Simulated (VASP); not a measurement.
# Germanene 3 layers, AB in VASP, part 2 of 3

Wanted: how germanene 3 layers, AB relaxes, and what it costs to take an electron out.

VASP 6.6.1; PBE; plane waves and PAW (Ge).

So far. Step 2 (Relaxing the slab): The run ended after 37 ionic steps, 0.160 eV below its first step, once forces and stress met EDIFFG = -0.02.

**3. Vacuum level and density of states**

A static run writes the electrostatic potential without exchange and correlation (LVHAR), which is flat in the vacuum and gives the level to count from. The dipole correction cancels the field that unlike faces would set up across the vacuum.

Contents of INCAR:

```
SYSTEM = Ge
PREC = Normal
ENCUT = 300
EDIFF = 1E-06
NELM = 120
ISMEAR = -1
SIGMA = 0.05
LREAL = .FALSE.
ALGO = Fast
GGA = PE
NBANDS = 28
LORBIT = 11
LWAVE = .FALSE.
LCHARG = .TRUE.
LASPH = .TRUE.
IDIPOL = 3
LDIPOL = .TRUE.
DIPOL = 0.5 0.5 0.5
LVHAR = .TRUE.
LVACPOTAV = .TRUE.
LELF = .TRUE.
NEDOS = 1500
```

Contents of POSCAR:

```
Ge
1.0
    4.0562408503      0.0000000000      0.0000000000
   -2.0281204251      3.5128076202      0.0000000000
    0.0000000000      0.0000000000     26.0700000000
Ge
6
Direct
    0.6666666667      0.3333333333      0.3547709547
    0.3333333333      0.6666666667      0.3847550089
    0.0000000000      0.0000000000      0.4822735093
    0.6666666667      0.3333333333      0.5159553382
    0.6666666667      0.3333333333      0.6156915009
    0.3333333333      0.6666666667      0.6465536881
```

Contents of KPOINTS:

```
Automatic mesh
0
Gamma
12 12 1
0 0 0
```

The projector-augmented-wave data sets are Ge (PBE family, release 64).

Command:

```console
$ mpirun -np 2 vasp_std
```

Output:

```text
[banner, memory and clock lines left out]
running    2 mpi-ranks, on    1 nodes
 distrk:  each k-point on    2 cores,    1 groups
 distr:  one band on    1 cores,    2 groups

 POSCAR found type information on POSCAR Ge
 POSCAR found :  1 types and       6 ions
 LDA part: xc-table for (Slater+PW92), standard interpolation
 POSCAR, INCAR and KPOINTS ok, starting setup
 FFT: planning ... GRIDC
 FFT: planning ... GRID_SOFT
 FFT: planning ... GRID
 WAVECAR not read
 entering main loop
       N       E                     dE             d eps       ncg     rms          rms(c)
DAV:   1     0.839939606033E+02    0.83994E+02   -0.53456E+03  1064   0.394E+02
DAV:   2    -0.158471569619E+02   -0.99841E+02   -0.96103E+02  1520   0.949E+01
DAV:   3    -0.247808573578E+02   -0.89337E+01   -0.87413E+01  1364   0.292E+01
DAV:   4    -0.249930936029E+02   -0.21224E+00   -0.21203E+00  1388   0.511E+00
DAV:   5    -0.249968587753E+02   -0.37652E-02   -0.37650E-02  1400   0.646E-01    0.444E+00
RMM:   6    -0.247892473847E+02    0.20761E+00   -0.82480E-02  1230   0.838E-01    0.268E+00
RMM:   7    -0.248230276359E+02   -0.33780E-01   -0.14756E-01  1368   0.122E+00    0.115E+00
RMM:   8    -0.247245397655E+02    0.98488E-01   -0.28931E-02  1379   0.550E-01    0.646E-01
RMM:   9    -0.246893087533E+02    0.35231E-01   -0.50291E-03  1310   0.256E-01    0.154E-01
RMM:  10    -0.246884839742E+02    0.82478E-03   -0.15552E-03  1373   0.146E-01    0.665E-02
RMM:  11    -0.246879453694E+02    0.53860E-03   -0.56298E-04  1401   0.852E-02    0.327E-02
RMM:  12    -0.246877790633E+02    0.16631E-03   -0.24237E-04  1392   0.486E-02    0.180E-02
RMM:  13    -0.246880214936E+02   -0.24243E-03   -0.19438E-04  1407   0.376E-02    0.107E-02
RMM:  14    -0.246883708554E+02   -0.34936E-03   -0.51306E-05  1432   0.202E-02    0.536E-03
RMM:  15    -0.246884748082E+02   -0.10395E-03   -0.14253E-05  1411   0.985E-03    0.297E-03
RMM:  16    -0.246885688047E+02   -0.93997E-04   -0.57711E-06  1322   0.591E-03    0.148E-03
RMM:  17    -0.246885895354E+02   -0.20731E-04   -0.17926E-06  1239   0.310E-03    0.937E-04
RMM:  18    -0.246885987031E+02   -0.91677E-05   -0.12072E-06  1264   0.211E-03    0.408E-04
RMM:  19    -0.246886076841E+02   -0.89811E-05   -0.23528E-07  1053   0.111E-03    0.293E-04
RMM:  20    -0.246886161548E+02   -0.84707E-05   -0.33965E-07  1060   0.997E-04    0.178E-04
RMM:  21    -0.246886200904E+02   -0.39356E-05   -0.11549E-07   988   0.773E-04    0.926E-05
RMM:  22    -0.246886208522E+02   -0.76182E-06   -0.13468E-08   860   0.557E-04
|                                                                             |
|           W    W    AA    RRRRR   N    N  II  N    N   GGGG   !!!           |
|           W    W   A  A   R    R  NN   N  II  NN   N  G    G  !!!           |
|           W    W  A    A  R    R  N N  N  II  N N  N  G       !!!           |
|           W WW W  AAAAAA  RRRRR   N  N N  II  N  N N  G  GGG   !            |
|           WW  WW  A    A  R   R   N   NN  II  N   NN  G    G                |
|           W    W  A    A  R    R  N    N  II  N    N   GGGG   !!!           |
|                                                                             |
|     Did not find any points to average over, which means that no vacuum     |
|     field-free region was found. Please increase the size of  your cell     |
|     in the dimension of the dipole correction to obtain accurate            |
|     workfunction values.                                                    |
|                                                                             |

   1 F= -.24688621E+02 E0= -.24678888E+02  d E =-.194660E-01
```

Wall time 22 s (2 MPI ranks of Intel Xeon 6975P-C (Granite Rapids), shared host); peak memory 0.33 GiB; 42 s of CPU time.

From OUTCAR (step 3):

```text
  LATTYP: Found a hexagonal cell.
 ALAT       =     4.0562408503
 C/A-ratio  =     6.4271331418

The static configuration has the point symmetry C_3v.

 Found     19 irreducible k-points:

   k-points           NKPTS =     19   k-points in BZ     NKDIM =     19   number of bands    NBANDS=     28

   dimension x,y,z NGX =    18 NGY =   18 NGZ =  112
   dimension x,y,z NGXF=    36 NGYF=   36 NGZF=  224

   ENCUT  =  300.0 eV  22.05 Ry    4.70 a.u.   5.73  5.73 36.82*2*pi/ulx,y,z

   NELECT =      24.0000    total number of electrons

 dipolmoment           0.000000      0.000000      0.003885 electrons x Angstroem

 E-fermi :  -1.6664

 k-point     1 :       0.0000    0.0000    0.0000
  band No.  band energies     occupation
    ...
      6      -3.5802      2.00000
      7      -2.1747      1.99992
      8      -2.1747      1.99992
      9      -1.9744      1.99578
     10      -1.9744      1.99578
     11      -1.6076      0.47096
     12      -1.6076      0.47096
     13      -1.1748      0.00011
     14      -0.8790      0.00000
     15      -0.3606      0.00000
    ...

 k-point     2 :       0.0833    0.0000    0.0000
  band No.  band energies     occupation
    ...
      8      -2.7715      2.00000
      9      -2.3761      2.00000
     10      -2.1281      1.99980
     11      -2.0003      1.99748
     12      -1.7102      1.41152
     13      -0.3422      0.00000
     14      -0.1466      0.00000
     15      -0.0446      0.00000
     16       0.2622      0.00000
     17       1.2050      0.00000
    ...

  Total        0.0213717      0.0213717     -0.1337723      0.0000000      0.0000000      0.0000000
  in kB        0.0921787      0.0921787     -0.5769760      0.0000000      0.0000000      0.0000000
  external PRESSURE =      -0.1308729 kB  Pullay stress =       0.0000000 kB

  energy-cutoff  :      300.00
  volume of cell :      371.47
      direct lattice vectors                 reciprocal lattice vectors
     4.056240850  0.000000000  0.000000000     0.246533684  0.142336289  0.000000000
    -2.028120425  3.512807620  0.000000000     0.000000000  0.284672578  0.000000000
     0.000000000  0.000000000 26.070000000     0.000000000  0.000000000  0.038358266

 POSITION                                       TOTAL-FORCE (eV/Angst)
 -----------------------------------------------------------------------------------
      2.02812      1.17094      9.24888         0.000000      0.000000     -0.003675
     -0.00000      2.34187     10.03056        -0.000000      0.000000      0.007950
      0.00000      0.00000     12.57287         0.000000     -0.000000      0.014091
      2.02812      1.17094     13.45096         0.000000     -0.000000      0.011441
      2.02812      1.17094     16.05108        -0.000000      0.000000     -0.012281
     -0.00000      2.34187     16.85565         0.000000      0.000000     -0.017526
 -----------------------------------------------------------------------------------
    total drift:                               -0.000000     -0.000000      0.000199

  FREE ENERGIE OF THE ION-ELECTRON SYSTEM (eV)
  ---------------------------------------------------
  free  energy   TOTEN  =       -24.6886208522 eV

  energy  without entropy=      -24.6691548679  energy(sigma->0) =      -24.67888786

 vacuum level on the upper side and lower side of the slab         2.910         2.861

 total charge
# of ion       s       p       d       tot
------------------------------------------
    1        1.197   1.081   0.043   2.321
    2        1.184   1.098   0.048   2.330
    3        1.193   1.063   0.045   2.302
    4        1.171   1.129   0.053   2.354
    5        1.159   1.162   0.055   2.376
    6        1.195   1.087   0.041   2.324
--------------------------------------------------
tot          7.101   6.621   0.285  14.006

[... 1 part as in an earlier step ...]

[... 7 further parts left out ...]
```

This step gave:

```yaml
electronic_cycles: 22
dos_at_the_fermi_level: 2.293 states/eV/cell
dipole_moment: 0, 0, 0.003885 e·Å
vacuum_levels: 2.91, 2.861 eV
work_functions_of_the_upper_and_lower_face: 4.576, 4.527 eV
```

The density of states has structure finer than the step of the table below, so its rows give means over 2 eV, whole bins alone (the curve runs from -12.0 to 7.93 eV). Peaks (eV: height): total 5.0: 7.04, 5.8: 7.07, 6.2: 6.44, 7.0: 6.28; Ge s -10.2: 1.83, -9.6: 2.27, -9.2: 2.28, -8.7: 1.72; Ge p -3.1: 2.08, -2.2: 2.48, -1.1: 1.96, -0.4: 2.13; Ge d 4.9: 0.509, 5.6: 0.508, 6.2: 0.431, 6.9: 0.416.

Means over bins of 0.073 eV. The density of states by energy, zero at the Fermi level; means over each step; values in states/eV/cell:

```csv
energy (eV),total,Ge s,Ge p,Ge d
-10,2.19,1.32,0.0939,0.0100
-8,1.40,0.794,0.136,0.0114
-6,1.58,0.807,0.230,0.0168
-4,1.42,0.277,0.471,0.0146
-2,3.61,0.148,1.66,0.0559
0,2.80,0.128,1.23,0.0596
2,2.55,0.338,0.790,0.123
4,4.28,0.252,1.21,0.296
6,6.00,0.144,1.30,0.393
```

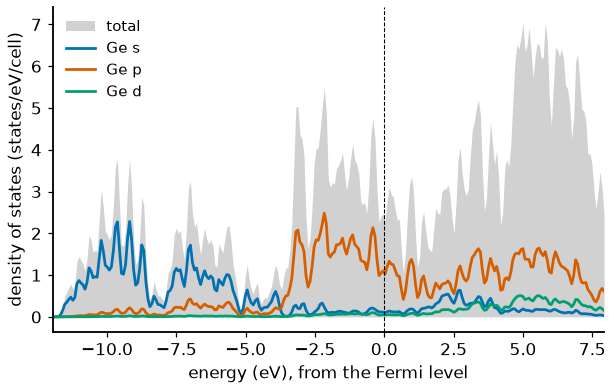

Density of states, plotted against energy.

Zero at the Fermi level. Table of planar average of the electrostatic potential by height:

```csv
height (Å),planar average of the electrostatic potential (eV)
0,4.55
2,4.53
4,4.53
6,4.52
8,3.33
10,-6.62
12,-2.02
14,-2.25
16,-5.60
18,3.02
20,4.57
22,4.58
24,4.58
```

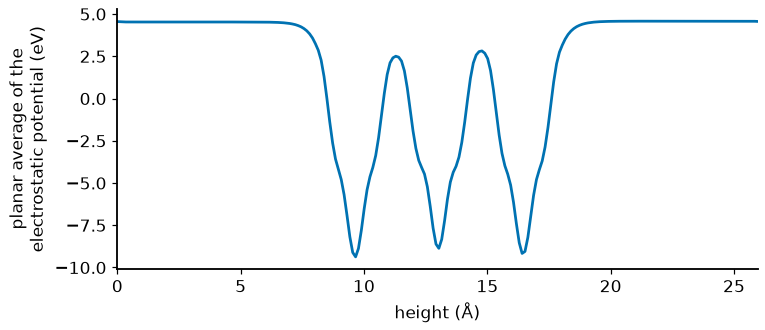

Planar average of the electrostatic potential, plotted against height.

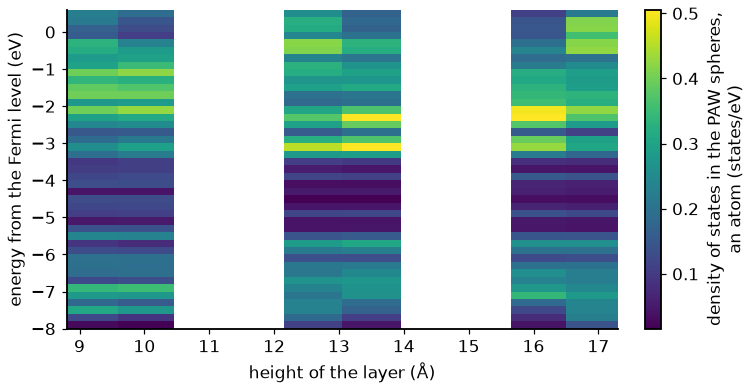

Density of states in the PAW spheres, an atom over height of the layer and energy from the Fermi level.

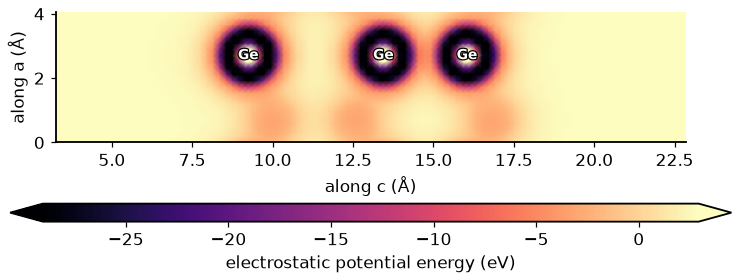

Electrostatic potential energy in the ca plane at fractional y = 0.333, with atoms of Ge within 0.2 Å of it. With pseudopotentials it is smooth inside the atoms' cores, unlike the true potential. The far vacuum is left out of the map.

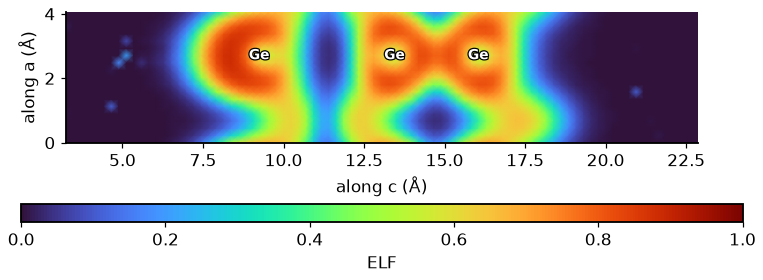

ELF in the ca plane at fractional y = 0.333, with atoms of Ge within 0.2 Å of it. It is the smooth field of the valence electrons, not physical close to the nuclei. The far vacuum is left out of the map.

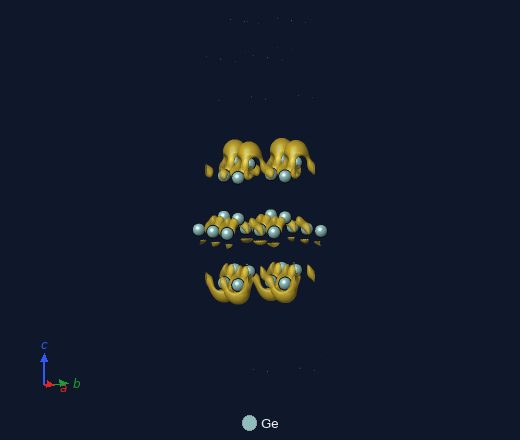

Surface of ELF = 0.85. 2×2×1 cells are drawn.

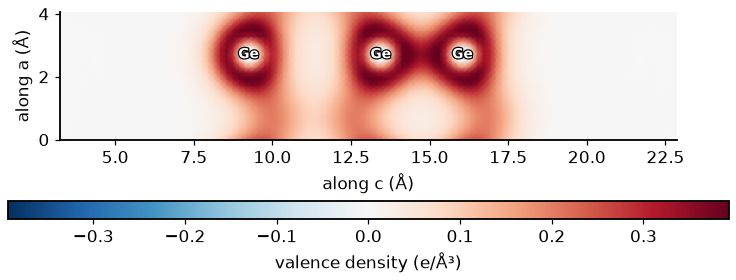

Valence density in the ca plane at fractional y = 0.333, with atoms of Ge within 0.2 Å of it. It is the smooth field of the valence electrons, not physical close to the nuclei. The far vacuum is left out of the map.

The map of layer states is cut here 0.5 eV above the Fermi level, so it leaves out the states above that.

The vacuum level lies 4.58 eV above the Fermi level at the upper face; the two faces differ by 0.05 eV, the step that the slab's dipole of 0.004 e·Å makes.

The program found no field-free point at its default tolerance, but its printed level agrees with the flat part of the planar average.

On this mesh the fine structure of the density of states is sampling noise, and high empty states may be cut by the number of bands.

**4. The slab in a field, field -0.1**

A field across the slab, with the atoms held, gives the electronic response: the dipole changes linearly with the field, and the energy has a linear term from the slab's own dipole and a quadratic one from its polarisability.

Contents of INCAR:

```
SYSTEM = Ge
PREC = Normal
ENCUT = 300
EDIFF = 1E-06
NELM = 120
ISMEAR = -1
SIGMA = 0.05
LREAL = .FALSE.
ALGO = Fast
GGA = PE
NBANDS = 18
LORBIT = 11
LWAVE = .FALSE.
LCHARG = .FALSE.
KPAR = 2
LASPH = .TRUE.
IDIPOL = 3
LDIPOL = .TRUE.
DIPOL = 0.5 0.5 0.5
EFIELD = -0.1
LVHAR = .TRUE.
```

POSCAR is that of step 3.

KPOINTS is that of step 3.

Command:

```console
$ mpirun -np 2 vasp_std
```

Output:

```text
[... set-up lines as in an earlier step ...]
 entering main loop
       N       E                     dE             d eps       ncg     rms          rms(c)
DAV:   1     0.102165941285E+03    0.10217E+03   -0.57965E+03   684   0.617E+02
DAV:   2    -0.143269682276E+02   -0.11649E+03   -0.11400E+03   986   0.132E+02
DAV:   3    -0.248616938702E+02   -0.10535E+02   -0.10401E+02   896   0.460E+01
DAV:   4    -0.251165748341E+02   -0.25488E+00   -0.25431E+00   974   0.798E+00
DAV:   5    -0.251227972353E+02   -0.62224E-02   -0.62211E-02   948   0.112E+00    0.454E+00
RMM:   6    -0.256618826418E+02   -0.53909E+00   -0.11447E+00   812   0.260E+00    0.353E+00
RMM:   7    -0.249563744274E+02    0.70551E+00   -0.56618E-01   799   0.197E+00    0.244E+00
RMM:   8    -0.247007305512E+02    0.25564E+00   -0.16652E-01   735   0.179E+00    0.494E-01
RMM:   9    -0.246934835034E+02    0.72470E-02   -0.32393E-02   823   0.848E-01    0.170E-01
RMM:  10    -0.246925463334E+02    0.93717E-03   -0.70420E-03   867   0.337E-01    0.129E-01
RMM:  11    -0.246916030803E+02    0.94325E-03   -0.26469E-03   801   0.231E-01    0.379E-02
RMM:  12    -0.246915329373E+02    0.70143E-04   -0.63831E-04   877   0.107E-01    0.267E-02
RMM:  13    -0.246915998090E+02   -0.66872E-04   -0.54833E-04   835   0.775E-02    0.162E-02
RMM:  14    -0.246917550749E+02   -0.15527E-03   -0.10978E-04   829   0.395E-02    0.116E-02
RMM:  15    -0.246921109138E+02   -0.35584E-03   -0.11715E-04   840   0.357E-02    0.623E-03
RMM:  16    -0.246922140779E+02   -0.10316E-03   -0.15915E-05   762   0.153E-02    0.352E-03
RMM:  17    -0.246922800056E+02   -0.65928E-04   -0.10529E-05   731   0.110E-02    0.243E-03
RMM:  18    -0.246923031504E+02   -0.23145E-04   -0.22818E-06   631   0.529E-03    0.845E-04
RMM:  19    -0.246923129188E+02   -0.97684E-05   -0.29589E-06   650   0.403E-03    0.704E-04
RMM:  20    -0.246923210233E+02   -0.81044E-05   -0.58154E-07   498   0.234E-03    0.320E-04
RMM:  21    -0.246923294659E+02   -0.84427E-05   -0.45005E-07   417   0.185E-03    0.251E-04
RMM:  22    -0.246923350527E+02   -0.55868E-05   -0.36935E-07   394   0.168E-03    0.139E-04
RMM:  23    -0.246923365538E+02   -0.15011E-05   -0.82786E-08   293   0.131E-03    0.450E-05
RMM:  24    -0.246923368913E+02   -0.33747E-06   -0.36130E-08   218   0.121E-03
   1 F= -.24692337E+02 E0= -.24682604E+02  d E =-.194654E-01
```

Wall time 17 s (2 MPI ranks); peak memory 0.38 GiB.

OUTCAR, selected parts (step 4):

```text
The static configuration has the point symmetry C_3v.

 Found     19 irreducible k-points:

   NELECT =      24.0000    total number of electrons

 dipolmoment           0.000000      0.000000     -0.078206 electrons x Angstroem

 E-fermi :  -1.6615

 k-point     1 :       0.0000    0.0000    0.0000
  band No.  band energies     occupation
    ...
      6      -3.5758      2.00000
      7      -2.1715      1.99993
      8      -2.1715      1.99993
      9      -1.9739      1.99614
     10      -1.9739      1.99614
     11      -1.6039      0.47993
     12      -1.6039      0.47992
     13      -1.1730      0.00011
     14      -0.8757      0.00000
     15      -0.3543      0.00000
    ...

 k-point     2 :       0.0833    0.0000    0.0000
  band No.  band energies     occupation
    ...
      8      -2.7710      2.00000
      9      -2.3731      2.00000
     10      -2.1272      1.99982
     11      -1.9963      1.99753
     12      -1.7067      1.42319
     13      -0.3370      0.00000
     14      -0.1436      0.00000
     15      -0.0422      0.00000
     16       0.2572      0.00000
     17       1.2015      0.00000
    ...

  Total        0.0264607      0.0264607     -0.1354719      0.0000000      0.0000000     -0.0000000
  in kB        0.1141281      0.1141281     -0.5843063      0.0000000      0.0000000     -0.0000000
  external PRESSURE =      -0.1186833 kB  Pullay stress =       0.0000000 kB

 POSITION                                       TOTAL-FORCE (eV/Angst)
 -----------------------------------------------------------------------------------
      2.02812      1.17094      9.24888         0.000000     -0.000000     -0.006256
     -0.00000      2.34187     10.03056         0.000000     -0.000000      0.009439
      0.00000      0.00000     12.57287        -0.000000     -0.000000      0.013392
      2.02812      1.17094     13.45096        -0.000000      0.000000      0.011794
      2.02812      1.17094     16.05108         0.000000      0.000000     -0.003553
     -0.00000      2.34187     16.85565         0.000000     -0.000000     -0.024815
 -----------------------------------------------------------------------------------
    total drift:                               -0.000000     -0.000000      0.000263

  FREE ENERGIE OF THE ION-ELECTRON SYSTEM (eV)
  ---------------------------------------------------
  free  energy   TOTEN  =       -24.6923368913 eV

  energy  without entropy=      -24.6728714875  energy(sigma->0) =      -24.68260419

 vacuum level on the upper side and lower side of the slab         3.644         2.124

 total charge
# of ion       s       p       d       tot
------------------------------------------
    1        1.197   1.082   0.043   2.322
    2        1.184   1.098   0.048   2.330
    3        1.193   1.064   0.045   2.302
    4        1.171   1.129   0.053   2.354
    5        1.159   1.162   0.055   2.376
    6        1.196   1.086   0.041   2.323
--------------------------------------------------
tot          7.101   6.621   0.285  14.007

[... 8 parts as in an earlier step ...]

[... 5 further parts left out ...]
```

This step gave:

| Quantity | Value |
| --- | --- |
| electronic cycles | 24 |
| Fermi energy | -1.661 eV |
| dipole moment | 0, 0, -0.07821 e·Å |

The planar average of the electrostatic potential oscillates, so the rows of the table below give means over windows of 2.5 Å about each position, cut where the curve ends. Its maxima inside the range that stand out by 2 % of the span (Å: eV): 6.6: 4.36, 11.3: 2.50, 14.8: 2.81, 25.6: 5.31. Its minima: 0.5: 3.79, 9.7: -9.37, 13.0: -8.87, 16.4: -9.17.

Zero at the Fermi level. Table of planar average of the electrostatic potential by height; means over each step:

```csv
height (Å),planar average of the electrostatic potential (eV)
0.0,3.91
2.5,3.99
5.0,4.24
7.5,3.18
10.0,-4.19
12.5,-3.67
15.0,-1.16
17.5,-1.52
20.0,4.71
22.5,5.00
25.0,5.20
```

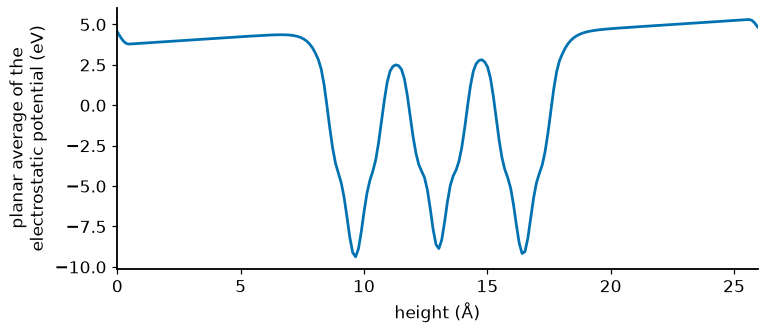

Planar average of the electrostatic potential, plotted against height.

VASP counts the dipole in electrons times Å, so a positive number points the physical dipole along −c. A positive EFIELD is likewise a physical field along −c.

Energy at zero smearing: -24.68260 eV.

(Part 2 of 3 ends here.)

[Lines on the potential files, build, host, timing and source positions are cut from VASP's logs without a mark.]

[Logs are printed without paths, hosts, clocks, repeated set-up lines and the standing remarks that a program may print on its own settings, such as how far it seeks lower states.]

[Hosts, paths, dates, database ids (printed as entryN), source tags and the programs' standing remarks are cut or masked in the printed files.]

[Runs that stopped without an error message from VASP are left out.]

[In band tables of VASP the shares of atoms and orbitals are scaled to a sum of 1 inside the atoms' spheres.]
